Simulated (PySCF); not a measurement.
**Run report: C4H7GeN, NMR shielding calculation**

The run: NMR shielding calculation of C4H7GeN, SMILES N#[C][GeH]1[CH2]C[CH2]1. Method and program: GIAO WP04/6-31G* NMR shielding, non-relativistic, gas phase (PySCF 2.14.0).

The geometry comes from this level: GFN2-xTB. It belongs to a series of runs on one base structure; here: WP04/6-31G*; grid level 4. Figures and captions count atoms from 1; the log counts them from 0 in places.

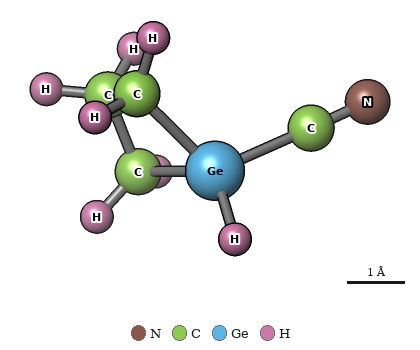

*The structure as given in the input (ball-and-stick view, seen at a tilt). Sticks mark near contacts.*

Bond lengths as drawn: C–C 1.54 Å, C–Ge 1.93 to 2.00 Å, C–H 1.09 Å, C–N 1.15 Å and Ge–H 1.52 Å.

**The input**
```
{"job": {"kind": "nmr", "xc": "WP04", "basis": "6-31G*", "pop": false, "grid": 4}, "charge": 0, "multiplicity": 1}
N      3.356064    -0.941758    -0.694170
C      2.467983    -0.406715    -0.208239
Ge     0.949285     0.467925     0.588892
C     -0.456143     1.011954    -0.719144
C     -1.178278    -0.325389    -0.464498
C     -0.602680    -0.748377     0.901261
H      1.540841     1.395192     1.641660
H     -0.209149     1.201853    -1.760860
H     -1.035992     1.853858    -0.343579
H     -2.265223    -0.242838    -0.473097
H     -0.890938    -1.050747    -1.226310
H     -1.224326    -0.394849     1.722663
H     -0.455830    -1.819622     1.017693
```

The first line tells a small driver script what to run in PySCF; the rest is the geometry in Å.

Hardware: 1 CPU thread, shared host.

Run as:
```bash
OMP_NUM_THREADS=1 python <driver script> task.json out
```

**Log**
```
coarse grid: 50560 points
cycle   1  E = -2304.2253673144  dE = -1.117e-02  |g| = 7.813e-01  |ddm| = 3.628e+00
cycle   2  E = -2303.7597438059  dE =  4.656e-01  |g| = 1.534e+00  |ddm| = 2.055e+00
cycle   3  E = -2304.3582300264  dE = -5.985e-01  |g| = 3.779e-01  |ddm| = 1.457e+00
cycle   4  E = -2304.3896524205  dE = -3.142e-02  |g| = 9.378e-02  |ddm| = 3.110e-01
cycle   5  E = -2304.3916698009  dE = -2.017e-03  |g| = 3.067e-02  |ddm| = 1.114e-01
cycle   6  E = -2304.3918795728  dE = -2.098e-04  |g| = 4.595e-03  |ddm| = 3.097e-02
cycle   7  E = -2304.3918859039  dE = -6.331e-06  |g| = 1.389e-03  |ddm| = 6.381e-03
final grid: 282456 points
cycle   8  E = -2304.3918541486  dE =  1.109e-06  |g| = 2.622e-03  |ddm| = 3.216e-03
cycle   9  E = -2304.3918456359  dE =  8.513e-06  |g| = 6.675e-03  |ddm| = 6.031e-03
cycle  10  E = -2304.3918555580  dE = -9.922e-06  |g| = 9.324e-04  |ddm| = 4.436e-03
cycle  11  E = -2304.3918557648  dE = -2.068e-07  |g| = 5.170e-05  |ddm| = 7.050e-04
cycle  12  E = -2304.3918557654  dE = -6.221e-10  |g| = 1.269e-05  |ddm| = 5.841e-05
```

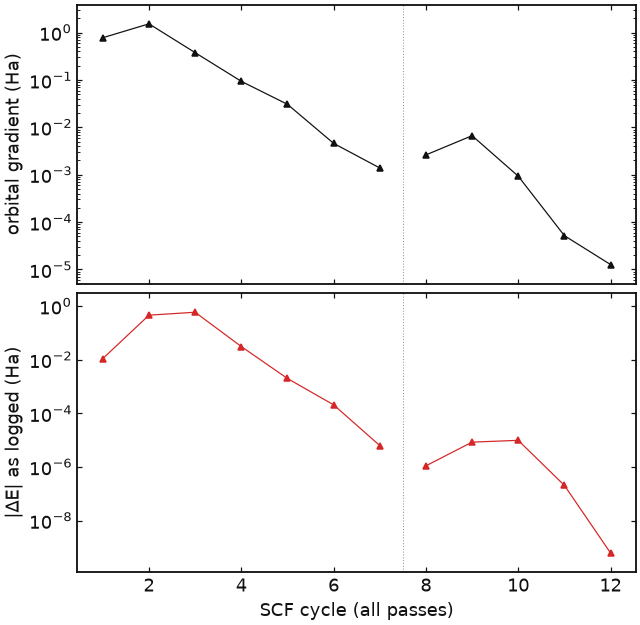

*Convergence of the self-consistent field: orbital gradient and size of the energy change against the SCF cycle. The dotted line marks the change from a coarse to the final integration grid.*

The first 7 cycles use a coarse grid, the final grid takes over at cycle 8, and the field converges after 12 cycles in all.

```
converged SCF energy = -2304.3918557654

GIAO shielding tensors (ppm)
atom      isotropic    diamagn.    paramagn.     s11        s22        s33       span
  0 N      -46.587     338.271    -384.858   -222.322   -219.200    301.760    524.082
  1 C       81.616     254.187    -172.572    -23.585    -21.225    289.657    313.242
  2 Ge    1549.393    2765.328   -1215.936   1494.464   1550.247   1603.466    109.002
  3 C      154.333     248.092     -93.759    120.878    164.839    177.284     56.406
  4 C      157.782     248.050     -90.268    135.336    167.229    170.782     35.446
  5 C      154.305     248.103     -93.798    120.724    164.809    177.383     56.658
  6 H       27.341      28.950      -1.609     20.734     22.424     38.865     18.132
  7 H       30.643      30.103       0.540     26.765     27.859     37.305     10.540
  8 H       30.511      30.387       0.124     27.116     28.804     35.613      8.497
  9 H       30.553      30.080       0.473     26.213     28.238     37.208     10.995
 10 H       30.122      31.751      -1.629     27.287     28.424     34.655      7.368
 11 H       30.501      30.382       0.119     27.110     28.788     35.605      8.495
 12 H       30.635      30.131       0.503     26.764     27.860     37.280     10.517
```

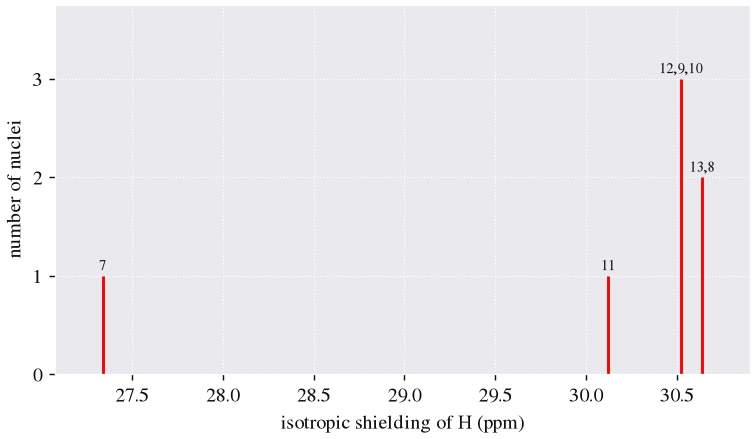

*Isotropic shieldings of the hydrogen nuclei in this fixed geometry, labelled by atom number; shielding grows to the right, so chemical shift grows to the left.*

The least shielded is H7 (27.3 ppm), the most shielded H8 (30.6 ppm).

**Summary**

- outcome: converged
- total energy: −2304.391856 hartree
- HOMO: −9.21 eV
- LUMO: −2.37 eV
- dipole moment: 4.38 D
- isotropic shielding, N: −46.6 ppm
- isotropic shielding, C: 81.6 to 157.8 ppm
- isotropic shielding, Ge: 1549.4 ppm
- isotropic shielding, H: 27.3 to 30.6 ppm
- wall time: 19 s
- peak memory: 0.67 GiB

**Notes**

Settings chosen away from the usual ones: WP04/6-31G*; grid level 4. Spin–orbit coupling is left out, which matters for the heavy atoms.

Hardware used: one thread of Arm Neoverse V2. The machine was shared with other jobs.
